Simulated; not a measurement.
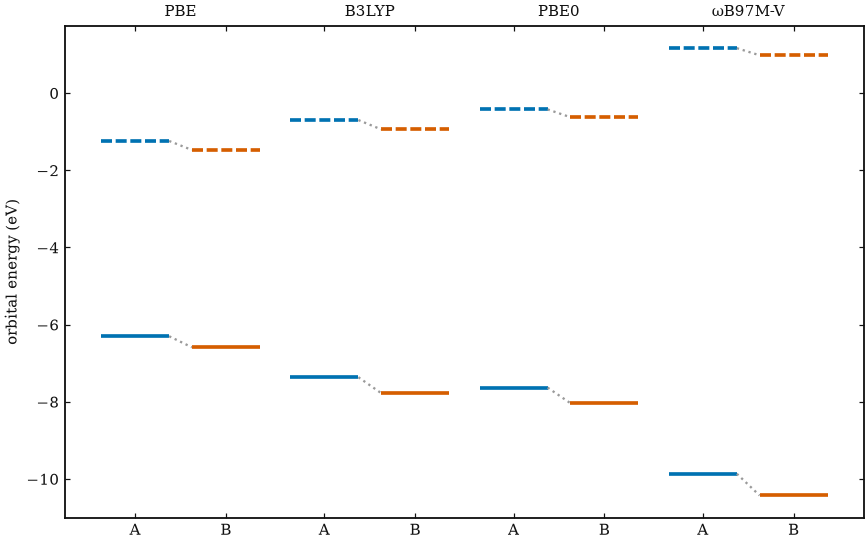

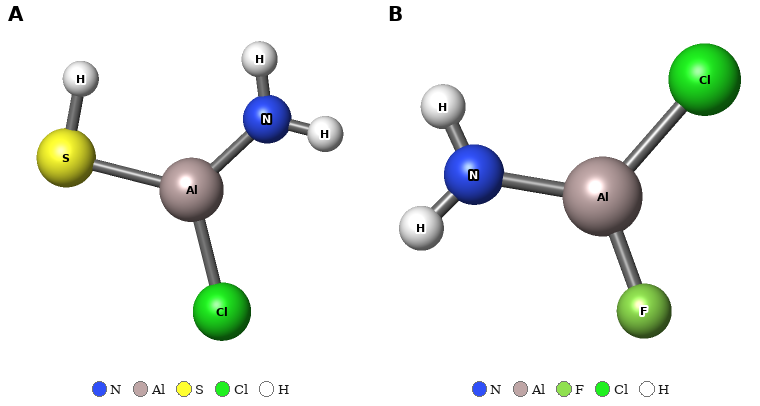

One change: A, AlNH₃SCl (SMILES [NH2][Al]([SH])[Cl]), becomes B, AlNH₂ClF (SMILES [NH2][Al]([F])[Cl]). SH on Al is replaced by F. HOMO (solid) and LUMO (dashed) computed in def2-TZVPP at PBE0-D4/def2-TZVP geometries, both minima by their frequencies, gas phase. Empty levels above zero depend strongly on the basis.

What does the change do to HOMO and LUMO?

PBE: the HOMO falls by 0.29 eV, the LUMO falls by 0.23 eV, and the separation goes from 5.06 to 5.11 eV. B3LYP: the HOMO falls by 0.41 eV, the LUMO falls by 0.24 eV, and the separation goes from 6.66 to 6.84 eV. PBE0: the HOMO falls by 0.40 eV, the LUMO falls by 0.20 eV, and the separation goes from 7.21 to 7.41 eV. ωB97M-V: the HOMO falls by 0.56 eV, the LUMO falls by 0.18 eV, and the separation goes from 11.03 to 11.41 eV.

Do the functionals agree on the effect?

They agree on the direction for both levels; the HOMO shift lies between −0.56 and −0.29 eV and the LUMO shift between −0.24 and −0.18 eV, while the separations themselves differ by up to 6.3 eV between functionals.
